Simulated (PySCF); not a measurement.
**NMR shielding calculation, with input and output: C2H8OSeSi2**

System: C2H8OSeSi2.
Method: GIAO PBE0/pcSseg-1 NMR shielding, non-relativistic, gas phase (PySCF 2.14.0).

The geometry comes from this level: GFN2-xTB. Figures and captions count atoms from 1; the log counts them from 0 in places.

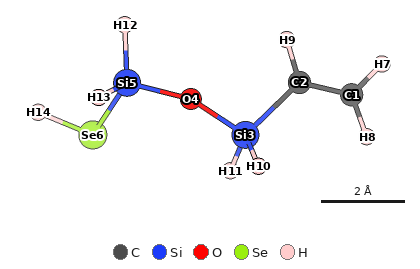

Fig. 1: The input geometry (ball-and-stick view, seen on its broad side; atoms are numbered from 1 in the order of the input).

Input:
```
{"job": {"xc": "PBE0", "basis": "pcSseg-1", "kind": "nmr", "pop": false}, "charge": 0, "multiplicity": 1}
C     -3.174895     0.349561     0.025665
C     -1.875769     0.594199     0.093972
Si    -0.544182    -0.652280    -0.361370
O      0.863968     0.178809    -0.317889
Si     2.350311     0.408383     0.237861
Se     2.760923    -1.227023     1.775203
H     -3.921789     1.081655     0.292833
H     -3.552177    -0.604787    -0.304642
H     -1.554123     1.573226     0.432059
H     -0.626744    -1.129941    -1.740908
H     -0.453035    -1.750276     0.603800
H      2.373595     1.705566     0.900230
H      3.267946     0.255799    -0.881898
H      4.085293    -0.783364     2.107124
```

The first line tells a small driver script what to run in PySCF; the rest is the geometry in Å.

Run on 1 CPU thread, shared host.

Launched with:
```bash
OMP_NUM_THREADS=1 python <driver script> task.json out
```

Log:
```
coarse grid: 55472 points
cycle   1  E = -3135.7315011059  dE = -4.299e-01  |g| = 1.014e+00  |ddm| = 3.534e+00
cycle   2  E = -3135.5474735109  dE =  1.840e-01  |g| = 1.307e+00  |ddm| = 1.629e+00
cycle   3  E = -3135.8445544540  dE = -2.971e-01  |g| = 2.681e-01  |ddm| = 1.280e+00
cycle   4  E = -3135.8566785208  dE = -1.212e-02  |g| = 5.215e-02  |ddm| = 2.282e-01
cycle   5  E = -3135.8572333443  dE = -5.548e-04  |g| = 1.885e-02  |ddm| = 5.811e-02
cycle   6  E = -3135.8573168937  dE = -8.355e-05  |g| = 5.896e-03  |ddm| = 1.756e-02
cycle   7  E = -3135.8573244943  dE = -7.601e-06  |g| = 2.030e-03  |ddm| = 5.606e-03
final grid: 113528 points
cycle   8  E = -3135.8573516138  dE =  1.671e-06  |g| = 3.254e-03  |ddm| = 4.252e-03
cycle   9  E = -3135.8573462380  dE =  5.376e-06  |g| = 5.582e-03  |ddm| = 6.531e-03
cycle  10  E = -3135.8573543265  dE = -8.088e-06  |g| = 3.026e-04  |ddm| = 4.123e-03
cycle  11  E = -3135.8573543487  dE = -2.218e-08  |g| = 2.946e-05  |ddm| = 2.630e-04
cycle  12  E = -3135.8573543488  dE = -1.592e-10  |g| = 9.628e-06  |ddm| = 3.153e-05
```

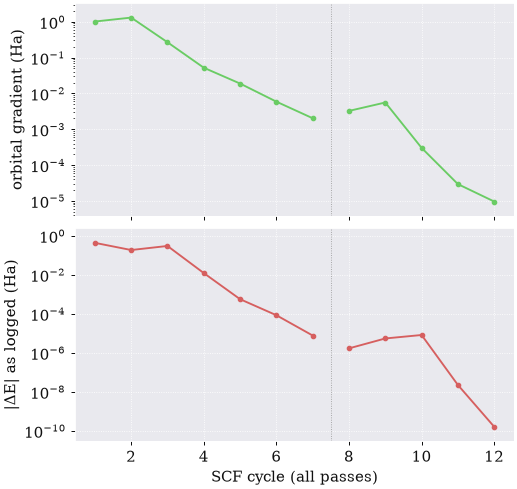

Fig. 2: Convergence of the self-consistent field: orbital gradient and size of the energy change against the SCF cycle. The dotted line marks the change from a coarse to the final integration grid. The first 7 cycles use a coarse grid, the final grid takes over at cycle 8, and the field converges after 12 cycles in all.

```
converged SCF energy = -3135.8573543488

GIAO shielding tensors (ppm)
atom      isotropic    diamagn.    paramagn.     s11        s22        s33       span
  0 C       43.798     252.725    -208.927    -86.781     45.948    172.227    259.008
  1 C       42.472     261.781    -219.309    -75.476     44.213    158.679    234.155
  2 Si     381.695     881.043    -499.347    343.848    363.399    437.839     93.990
  3 O      311.613     399.561     -87.948    240.578    329.579    364.684    124.106
  4 Si     366.204     878.710    -512.506    335.120    356.104    407.387     72.266
  5 Se    2224.569    3002.074    -777.505   1987.929   2040.142   2645.636    657.708
  6 H       25.176      28.145      -2.969     21.706     24.801     29.020      7.313
  7 H       25.713      30.317      -4.604     21.754     25.253     30.131      8.377
  8 H       25.111      32.705      -7.594     21.917     24.690     28.727      6.810
  9 H       26.356      30.020      -3.664     22.443     25.253     31.373      8.930
 10 H       26.365      30.856      -4.491     21.807     27.933     29.355      7.548
 11 H       25.598      28.983      -3.385     21.206     24.389     31.199      9.993
 12 H       25.611      28.087      -2.475     21.149     24.328     31.357     10.207
 13 H       31.909      29.082       2.828     22.339     25.053     48.337     25.998
```

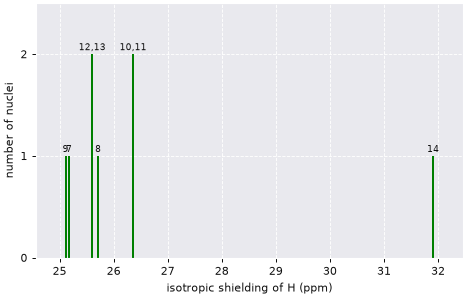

Fig. 3: Isotropic shieldings of the hydrogen nuclei in this fixed geometry, labelled by atom number; shielding grows to the right, so chemical shift grows to the left. The least shielded is H9 (25.1 ppm), the most shielded H14 (31.9 ppm).

Results in brief:

```json
{"quantity": "outcome", "value": "converged"}
{"quantity": "total energy", "value": "−3135.857354 hartree"}
{"quantity": "HOMO", "value": "−6.90 eV"}
{"quantity": "LUMO", "value": "−0.55 eV"}
{"quantity": "dipole moment", "value": "1.03 D"}
{"quantity": "isotropic shielding, C", "value": "42.5 to 43.8 ppm"}
{"quantity": "isotropic shielding, Si", "value": "366.2 to 381.7 ppm"}
{"quantity": "isotropic shielding, O", "value": "311.6 ppm"}
{"quantity": "isotropic shielding, Se", "value": "2224.6 ppm"}
{"quantity": "isotropic shielding, H", "value": "25.1 to 31.9 ppm"}
{"quantity": "wall time", "value": "23 s"}
{"quantity": "peak memory", "value": "0.88 GiB"}
```

Remarks:

Spin–orbit coupling is left out, which matters for the heavy atoms.

Hardware: one thread of Intel Xeon Platinum 8375C. The machine was shared with other jobs.
